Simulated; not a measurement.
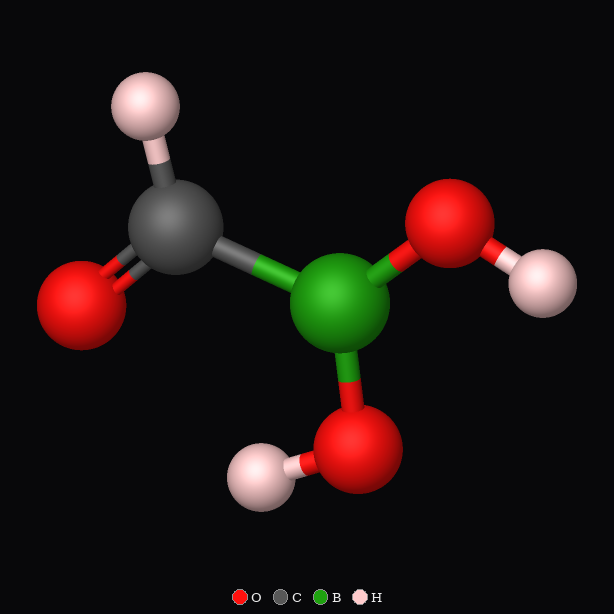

The geometry was computed by an optimisation with PBE-D4/def2-SVP. No frequency run is at hand to confirm it as a minimum.

Draw it as a skeletal formula.

SMILES: O=CB(O)O

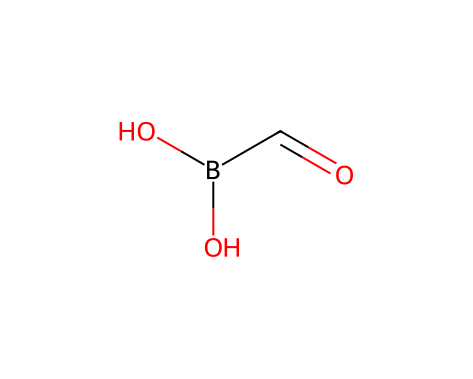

Timing: the calculation behind this (8 atoms in its input) took 8.5 s of wall time on 2 threads of Intel Xeon 6975P-C. The host was shared, so the time is rough. The program was a development build.
